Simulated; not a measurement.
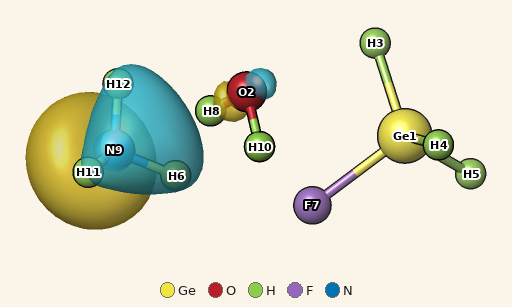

*FGeH₃···H₂O···NH₃. The HOMO at ±0.15 Å⁻³ᐟ² (yellow and cyan are the two phases), seen from one side.*

These are results of RKS PBE0-D4/def2-SVP, not measurements.

Input

```
crystal:
  periodic: [false, false, false]
  atoms:
    - { symbol: Ge, position_ang: [-1.8039, -0.0454, -0.1311] }
    - { symbol: O, position_ang: [-0.1501, 0.0713, 1.2696] }
    - { symbol: H, position_ang: [-1.8906, -1.4314, -0.6813] }
    - { symbol: H, position_ang: [-2.748, -0.001, 1.097] }
    - { symbol: H, position_ang: [-2.014, 1.2547, -0.8509] }
    - { symbol: H, position_ang: [0.96, -0.1187, -1.0729] }
    - { symbol: F, position_ang: [-0.1754, -0.0411, -1.4735] }
    - { symbol: H, position_ang: [1.0026, -0.0384, 0.7235] }
    - { symbol: "N", position_ang: [1.9649, -0.1525, -0.1964] }
    - { symbol: H, position_ang: [-0.2, 0.9139, 1.7193] }
    - { symbol: H, position_ang: [2.6052, 0.6215, -0.2419] }
    - { symbol: H, position_ang: [2.4494, -1.0329, -0.1614] }
basis:
  gaussian: { orbitals: def2-SVP }
hamiltonian:
  xc: pbe0
  dispersion: d4
relax:
  f_tol: 0.15
  max_steps: 25
  restrain:
    - { distance: [0, 6], at: 1.77, k: 30.0 }
    - { distance: [5, 8], at: 1.02, k: 30.0 }
    - { distance: [7, 1], at: 0.97, k: 30.0 }
    - { distance: [0, 1], at: 3.16, k: 30.0 }
    - { distance: [5, 6], at: 2.18, k: 30.0 }
    - { distance: [7, 8], at: 2.32, k: 30.0 }
output:
  orbitals: {}
```

Command:

```sh
dft run input.yaml --threads 2 --pin off --max-ram 3072MiB --backend cpu --events-out ev --progress --plain --runs-dir out
```

The fields are those of the run's last geometry, not of the input's.

Where does this orbital lie, and at what energy?

Its weight (Hirshfeld) is mainly on N9 (about 80 %); largely a lone pair of N9. Its energy is −7.36 eV.

Timing: the PBE0-D4/def2-SVP relaxation behind this (12 atoms in its input) took 55 s of wall time on 2 threads of Intel Xeon at 2.8 GHz (Skylake/Cascade Lake), with a peak memory of 0.29 GiB. The host was shared with other jobs. The program was a development build.
